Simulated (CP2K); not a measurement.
# C2H5B (SMILES BC=C): levels of theory compared

Aim: a comparison of 3 runs (BLYP-D3(BJ)/DZVP-MOLOPT-SR-GTH, PBE/DZVP-MOLOPT-SR-GTH, PBE/TZV2P-MOLOPT-PBE-GTH) of C2H5B. 

The calculation is run with CP2K 2026.2.

### Step 1. The molecule

C2H5B has 8 atoms, charge 0, and is taken as a singlet. SMILES: `BC=C`. The shape is that of a PBE0-D4/def2-TZVP optimisation.

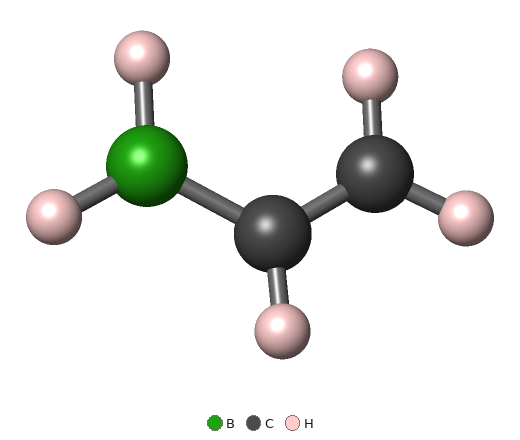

The structure, seen from a chosen angle (boron green, carbon dark grey, hydrogen pink).

### Step 2. A single-point energy at BLYP-D3(BJ)/DZVP-MOLOPT-SR-GTH (core potential) (run 1)

molecule.xyz reads:

```xyz
8

B     -0.619200     0.876300    -0.693900
C      0.322000     0.273500     0.357500
C      0.459500    -1.054300     0.465500
H     -1.226400     0.135900    -1.414800
H     -0.762800     2.058300    -0.813400
H      0.897400     0.899500     1.037300
H     -0.092700    -1.722500    -0.189400
H      1.114300    -1.523800     1.195500
```

gas.inp reads:

```
&FORCE_EVAL
  METHOD QUICKSTEP
  &DFT
    BASIS_SET_FILE_NAME BASIS_MOLOPT
    POTENTIAL_FILE_NAME GTH_POTENTIALS
    CHARGE 0
    MULTIPLICITY 1
    &QS
      METHOD GPW
      EPS_DEFAULT 1.0E-10
    &END QS
    &MGRID
      CUTOFF 400
      REL_CUTOFF 50
      NGRIDS 4
    &END MGRID
    &POISSON
      PERIODIC NONE
      POISSON_SOLVER WAVELET
    &END POISSON
    &SCF
      SCF_GUESS ATOMIC
      EPS_SCF 1.0E-06
      MAX_SCF 40
      &OT ON
        MINIMIZER DIIS
        PRECONDITIONER FULL_SINGLE_INVERSE
      &END OT
      &OUTER_SCF
        EPS_SCF 1.0E-06
        MAX_SCF 5
      &END OUTER_SCF
    &END SCF
    &XC
      &XC_FUNCTIONAL BLYP
      &END XC_FUNCTIONAL
      &VDW_POTENTIAL
        POTENTIAL_TYPE PAIR_POTENTIAL
        &PAIR_POTENTIAL
          TYPE DFTD3(BJ)
          PARAMETER_FILE_NAME dftd3.dat
          REFERENCE_FUNCTIONAL BLYP
          R_CUTOFF 15
        &END PAIR_POTENTIAL
      &END VDW_POTENTIAL
    &END XC
    &PRINT
      &MOMENTS
        PERIODIC F
        REFERENCE COM
        MAX_MOMENT 1
      &END MOMENTS
      &MO_CUBES
        NLUMO 1
        NHOMO -1
        WRITE_CUBE F
      &END MO_CUBES
      &HIRSHFELD OFF
      &END HIRSHFELD
    &END PRINT
  &END DFT
  &SUBSYS
    &CELL
      ABC [angstrom] 13.8 13.8 13.8
      PERIODIC NONE
    &END CELL
    &TOPOLOGY
      COORD_FILE_NAME molecule.xyz
      COORD_FILE_FORMAT XYZ
      &CENTER_COORDINATES
      &END CENTER_COORDINATES
    &END TOPOLOGY
    &KIND B
      BASIS_SET DZVP-MOLOPT-SR-GTH-q3
      POTENTIAL GTH-BLYP-q3
    &END KIND
    &KIND C
      BASIS_SET DZVP-MOLOPT-SR-GTH-q4
      POTENTIAL GTH-BLYP-q4
    &END KIND
    &KIND H
      BASIS_SET DZVP-MOLOPT-SR-GTH-q1
      POTENTIAL GTH-BLYP-q1
    &END KIND
  &END SUBSYS
&END FORCE_EVAL

&GLOBAL
  PROJECT_NAME gas
  RUN_TYPE ENERGY
  PRINT_LEVEL MEDIUM
&END GLOBAL
```

Run with:

```sh
$ OMP_NUM_THREADS=1 cp2k.psmp -i gas.inp > gas.out 2>&1
```

The log of the run:

```text
CP2K| version string:                                       CP2K version 2026.2
[...]
 GLOBAL| Method name                                                        CP2K
[...]
 GLOBAL| Run type                                                         ENERGY
[...]
 DFT| Spin restricted Kohn-Sham (RKS) calculation                            RKS
 DFT| Multiplicity                                                             1
[...]
 DFT| Charge                                                                   0
[...]
 FUNCTIONAL| BECKE88:
 FUNCTIONAL| LYP:
[...]
 QS| Method:                                                                 GPW
[...]
 QS| Density cutoff [a.u.]:                                                200.0
[...]
 QS| Relative density cutoff [a.u.]:                                        25.0
[...]
                             - Atoms:                                          8
[...]
                             - Spherical basis functions:                     64
[...]
 Number of electrons:                                                         16
[...]
     1 OT DIIS     0.80E-01    4.6     0.20443142       -15.1242232787 -1.51E+01
[...]
  *** SCF run converged in    26 steps ***
[...]
  Overlap energy of the core charge distribution:               0.00000578760344
  Self energy of the core charge distribution:                -39.74119510432134
  Core Hamiltonian energy:                                     12.86205558417625
  Hartree energy:                                              16.04878659215679
  Exchange-correlation energy:                                 -6.22365619750046
  Dispersion energy:                                           -0.00890793872169
  Total energy:                                               -17.06291127660702
[...]
 ENERGY| Total FORCE_EVAL ( QS ) energy [hartree]            -17.062911276607018
[...]
```

Wall time 1.8 min (1 thread of Arm Neoverse V2, shared host); peak memory 1.9 GiB.

### Step 3. A single-point energy at PBE/DZVP-MOLOPT-SR-GTH (core potential) (run 2)

qs.inp reads:

```
&GLOBAL
 PROJECT_NAME qs
 RUN_TYPE ENERGY
 PRINT_LEVEL MEDIUM
&END GLOBAL

&FORCE_EVAL
 METHOD Quickstep
 &DFT
  BASIS_SET_FILE_NAME BASIS_MOLOPT
  POTENTIAL_FILE_NAME GTH_POTENTIALS
  &QS
   METHOD GPW
   EPS_DEFAULT 1.0E-10
  &END QS
  &MGRID
   CUTOFF 400
   REL_CUTOFF 50
   NGRIDS 4
  &END MGRID
  &POISSON
   PERIODIC NONE
   POISSON_SOLVER WAVELET
  &END POISSON
  &SCF
   SCF_GUESS ATOMIC
   EPS_SCF 1.0E-06
   MAX_SCF 100
   ADDED_MOS 3
   &DIAGONALIZATION
    ALGORITHM STANDARD
   &END DIAGONALIZATION
   &MIXING
    METHOD BROYDEN_MIXING
    ALPHA 0.3
    NBUFFER 8
   &END MIXING
  &END SCF
  &XC
   &XC_FUNCTIONAL PBE
   &END XC_FUNCTIONAL
  &END XC
  &PRINT
   &MOMENTS
    PERIODIC F
    REFERENCE COM
    MAX_MOMENT 1
   &END MOMENTS
   &MO ON
    ENERGIES T
    OCCUPATION_NUMBERS T
    NDIGITS 6
    &EACH
     QS_SCF 0
    &END EACH
    ADD_LAST NUMERIC
   &END MO
   &HIRSHFELD OFF
   &END HIRSHFELD
  &END PRINT
 &END DFT
 &SUBSYS
  &CELL
   ABC 13.8 13.8 13.8
   PERIODIC NONE
  &END CELL
  &COORD
   B     -0.619200     0.876300    -0.693900
   C      0.322000     0.273500     0.357500
   C      0.459500    -1.054300     0.465500
   H     -1.226400     0.135900    -1.414800
   H     -0.762800     2.058300    -0.813400
   H      0.897400     0.899500     1.037300
   H     -0.092700    -1.722500    -0.189400
   H      1.114300    -1.523800     1.195500
  &END COORD
  &TOPOLOGY
   &CENTER_COORDINATES
   &END CENTER_COORDINATES
  &END TOPOLOGY
  &KIND B
   BASIS_SET DZVP-MOLOPT-SR-GTH-q3
   POTENTIAL GTH-PBE-q3
  &END KIND
  &KIND C
   BASIS_SET DZVP-MOLOPT-SR-GTH-q4
   POTENTIAL GTH-PBE-q4
  &END KIND
  &KIND H
   BASIS_SET DZVP-MOLOPT-SR-GTH-q1
   POTENTIAL GTH-PBE-q1
  &END KIND
 &END SUBSYS
&END FORCE_EVAL
```

Run with:

```sh
$ OMP_NUM_THREADS=1 cp2k.psmp -i qs.inp > qs.out 2>&1
```

The log of the run:

```text
CP2K| version string:                                       CP2K version 2026.2
[...]
 GLOBAL| Method name                                                        CP2K
[...]
 GLOBAL| Run type                                                         ENERGY
[...]
 DFT| Spin restricted Kohn-Sham (RKS) calculation                            RKS
 DFT| Multiplicity                                                             1
[...]
 DFT| Charge                                                                   0
[...]
 FUNCTIONAL| PBE:
 QS| Method:                                                                 GPW
[...]
 QS| Density cutoff [a.u.]:                                                200.0
[...]
 QS| Relative density cutoff [a.u.]:                                        25.0
[...]
                             - Atoms:                                          8
[...]
                             - Spherical basis functions:                     64
[...]
 Number of electrons:                                                         16
[...]
     1 NoMix/Diag. 0.30E+00    4.9     1.31729757       -16.2096806836 -1.62E+01
[...]
    20 Broy./Diag. 0.30E+00    5.2     0.00000065       -17.1090694944  3.26E-06
  *** SCF run converged in    20 steps ***
[...]
  Overlap energy of the core charge distribution:               0.00000498461278
  Self energy of the core charge distribution:                -39.78182463157240
  Core Hamiltonian energy:                                     12.79596828099330
  Hartree energy:                                              16.15362699982030
  Exchange-correlation energy:                                 -6.27684512827112
  Total energy:                                               -17.10906949441713
[...]
 ENERGY| Total FORCE_EVAL ( QS ) energy [hartree]            -17.109069494417128
[...]
```

Run time: 1.8 min. Hardware: 1 thread of Arm Neoverse V2, shared host; peak memory 3.7 GiB.

### Step 4. A single-point energy at PBE/TZV2P-MOLOPT-PBE-GTH (core potential) (run 3)

calc.inp reads:

```
&GLOBAL
  PROJECT_NAME calc
  RUN_TYPE ENERGY
  PRINT_LEVEL MEDIUM
&END GLOBAL

&FORCE_EVAL
  METHOD Quickstep
  &DFT
    BASIS_SET_FILE_NAME BASIS_MOLOPT_UZH
    POTENTIAL_FILE_NAME POTENTIAL_UZH
    CHARGE 0
    MULTIPLICITY 1
    &QS
      METHOD GPW
      EPS_DEFAULT 1.0E-10
    &END QS
    &MGRID
      CUTOFF 400
      REL_CUTOFF 50
      NGRIDS 4
    &END MGRID
    &POISSON
      PERIODIC NONE
      POISSON_SOLVER WAVELET
    &END POISSON
    &SCF
      SCF_GUESS ATOMIC
      EPS_SCF 1.0E-06
      MAX_SCF 30
      &OT ON
        MINIMIZER DIIS
        PRECONDITIONER FULL_SINGLE_INVERSE
      &END OT
      &OUTER_SCF
        EPS_SCF 1.0E-06
        MAX_SCF 5
      &END OUTER_SCF
    &END SCF
    &XC
      &XC_FUNCTIONAL PBE
      &END XC_FUNCTIONAL
    &END XC
    &PRINT
      &MOMENTS
        PERIODIC F
        REFERENCE COM
        MAX_MOMENT 1
      &END MOMENTS
      &MO_CUBES
        NLUMO 5
        NHOMO -1
        WRITE_CUBE F
      &END MO_CUBES
      &HIRSHFELD OFF
      &END HIRSHFELD
    &END PRINT
  &END DFT
  &SUBSYS
    &CELL
      ABC [angstrom] 13.8 13.8 13.8
      PERIODIC NONE
    &END CELL
    &COORD
      B      6.336850     7.608400     6.315750
      C      7.278050     7.005600     7.367150
      C      7.415550     5.677800     7.475150
      H      5.729650     6.868000     5.594850
      H      6.193250     8.790400     6.196250
      H      7.853450     7.631600     8.046950
      H      6.863350     5.009600     6.820250
      H      8.070350     5.208300     8.205150
    &END COORD
    &KIND B
      BASIS_SET TZV2P-MOLOPT-PBE-GTH-q3
      POTENTIAL GTH-PBE-q3
    &END KIND
    &KIND C
      BASIS_SET TZV2P-MOLOPT-PBE-GTH-q4
      POTENTIAL GTH-PBE-q4
    &END KIND
    &KIND H
      BASIS_SET TZV2P-MOLOPT-PBE-GTH-q1
      POTENTIAL GTH-PBE-q1
    &END KIND
  &END SUBSYS
&END FORCE_EVAL
```

Run with:

```sh
$ OMP_NUM_THREADS=1 cp2k.psmp -i calc.inp > calc.out 2>&1
```

The log of the run:

```text
CP2K| version string:                                       CP2K version 2026.2
[...]
 GLOBAL| Method name                                                        CP2K
[...]
 GLOBAL| Run type                                                         ENERGY
[...]
 DFT| Spin restricted Kohn-Sham (RKS) calculation                            RKS
 DFT| Multiplicity                                                             1
[...]
 DFT| Charge                                                                   0
[...]
 FUNCTIONAL| PBE:
 QS| Method:                                                                 GPW
[...]
 QS| Density cutoff [a.u.]:                                                200.0
[...]
 QS| Relative density cutoff [a.u.]:                                        25.0
[...]
                             - Atoms:                                          8
[...]
                             - Spherical basis functions:                    157
[...]
 Number of electrons:                                                         16
[...]
     1 OT DIIS     0.80E-01    5.0     0.12909766       -15.4109222914 -1.54E+01
[...]
    23 OT DIIS     0.80E-01    4.3     0.00000094       -17.1138951448 -3.90E-10
  *** SCF run converged in    23 steps ***
[...]
  Overlap energy of the core charge distribution:               0.00000511193472
  Self energy of the core charge distribution:                -39.74935168977672
  Core Hamiltonian energy:                                     12.76795953992224
  Hartree energy:                                              16.13522166987793
  Exchange-correlation energy:                                 -6.26772977675457
  Total energy:                                               -17.11389514479639
[...]
 HOMO - LUMO gap [eV] :    4.433386
 ENERGY| Total FORCE_EVAL ( QS ) energy [hartree]            -17.113895144796388
[...]
```

Wall time 1.7 min (1 thread of Arm Neoverse V2, shared host); peak memory 1.9 GiB.

### Step 5. Overview of the runs

```tsv
run	level	core potential	iteration cap	energy (Eh)	dipole moment (D)	HOMO energy (eV)	LUMO energy (eV)	wall time
1	BLYP-D3(BJ)/DZVP-MOLOPT-SR-GTH (core potential)	GTH-BLYP	40	-17.062911	1.33	-7.06	-2.65	1.8 min
2	PBE/DZVP-MOLOPT-SR-GTH (core potential)	GTH-PBE	100	-17.109069	1.33	-7.35	-2.92	1.8 min
3	PBE/TZV2P-MOLOPT-PBE-GTH (core potential)	GTH-PBE	30	-17.113895	1.40	-7.43	-3.00	1.7 min
```

### Step 6. Outcome

| quantity | value |
| --- | --- |
| run 3: total energy | -17.11390 Eh |
| run 3: dipole moment | 1.40 D |
| run 3: HOMO energy | -7.43 eV |
| run 3: LUMO energy | -3.00 eV |
| run 3: HOMO–LUMO gap | 4.43 eV |

**Reading.** The dipole moment (its size) runs from 1.33 D (BLYP-D3(BJ)/DZVP-MOLOPT-SR-GTH) to 1.40 D (PBE/TZV2P-MOLOPT-PBE-GTH). The two ends differ in method and basis. The HOMO–LUMO gap runs from 4.40 eV (BLYP-D3(BJ)/DZVP-MOLOPT-SR-GTH) to 4.43 eV (PBE/TZV2P-MOLOPT-PBE-GTH). Totals of different functionals can't be ranked against each other. All runs together took 5.3 min, the longest 1.8 min.
